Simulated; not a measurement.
# Relaxation around As on the C site in SiC

As on the C site in SiC, a crystal with space group F4̄3m: charge state −1, in a supercell of 54 atoms whose total spin moment was set to 2 μB. The atoms were relaxed with r²SCAN.

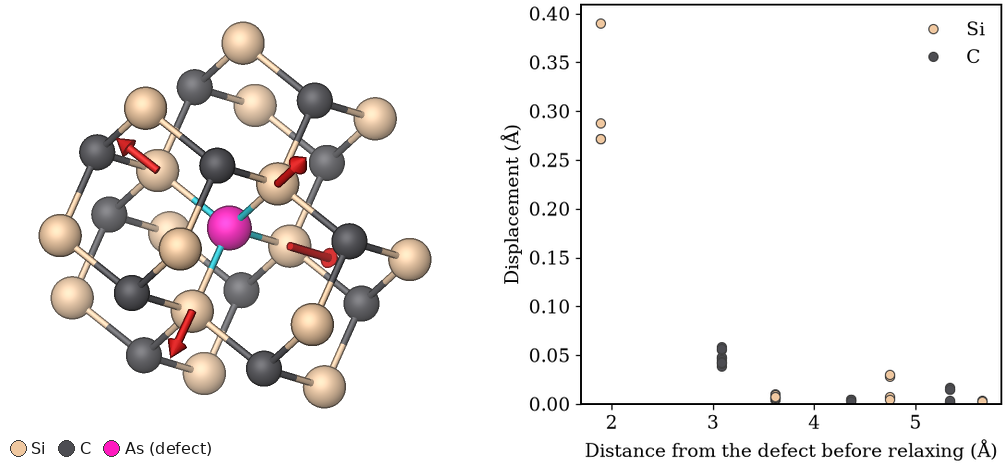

Left: the surroundings of the defect before relaxing, with arrows 4 times as long as the displacements. Right: how far each other atom moves.

The nearest neighbours of the As atom are four Si. Their distance from it grows from 1.89 to 2.19 Å on average. The largest displacement of another atom is 0.39 Å; beyond 4.6 Å, half the shortest distance between a defect and its periodic image, no atom moves by more than 0.04 Å.

Cost of the run (relaxation of atoms, r2SCAN, spin-polarised, Si27AsC26, 54 atoms, charge -1, k-mesh 2×2×2, cutoff 500 eV): 17 min of wall time on 4 threads of Arm Neoverse V1, shared host.
